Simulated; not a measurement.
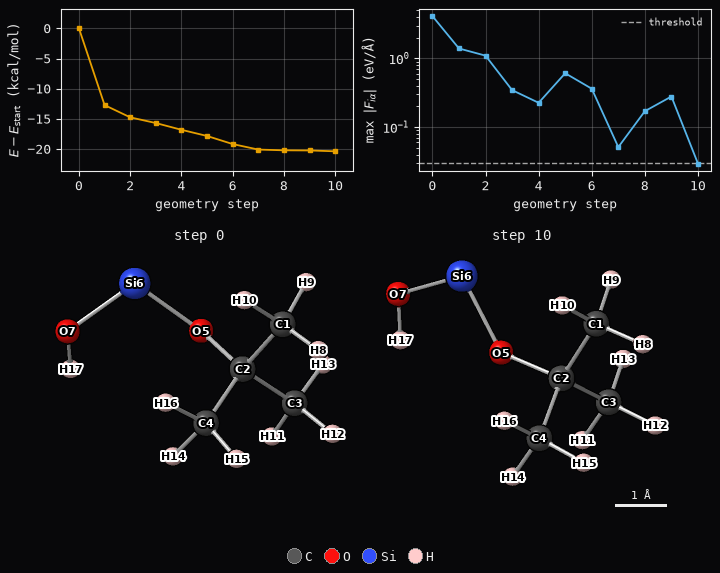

First and last geometry of a relaxation of C4H10O2Si (coarse preliminary run), with the history of the run. The picture is a ball-and-stick view, seen at a tilt.

The start comes from a force field.

Theory: RKS PBE-D4/def2-SVP. (force threshold 0.03 eV/Å; at most 200 steps)

Question: Did the run converge, and what did it change?

Answer: It converged. The energy falls by 20.4 kcal/mol in 10 geometry steps. Largest force component: 4.1 eV/Å at the start, 0.03 eV/Å at the end. The atom that moves furthest after the best rigid fit is O7 (1.14 Å). Largest moves by element: O 1.14 Å, H 0.85 Å, C 0.49 Å, Si 0.19 Å. Among the contacts that change: C2–C4 1.482 → 1.535 Å, C1–H8 1.058 → 1.108 Å, Si6–O7 1.635 → 1.684 Å, C1–H10 1.158 → 1.109 Å. Bond angles that change, for instance: O5–Si6–O7 106.8° → 97.2°, C2–O5–Si6 123.5° → 132.0°, C4–C2–O5 114.8° → 106.8°. Among other motions, groups turn about O5–Si6 by about 85°, C2–O5 by about 60°, Si6–O7 by about 20°.

Cost: the run behind this (17 atoms in its input) took 43 s on 2 threads of AMD EPYC 7R13. The command was `dft run in.yaml --threads 2 --pin off --events-out ev --progress --plain --max-ram 32768MiB --backend cpu`. The host was shared with other jobs. The program was a development build.
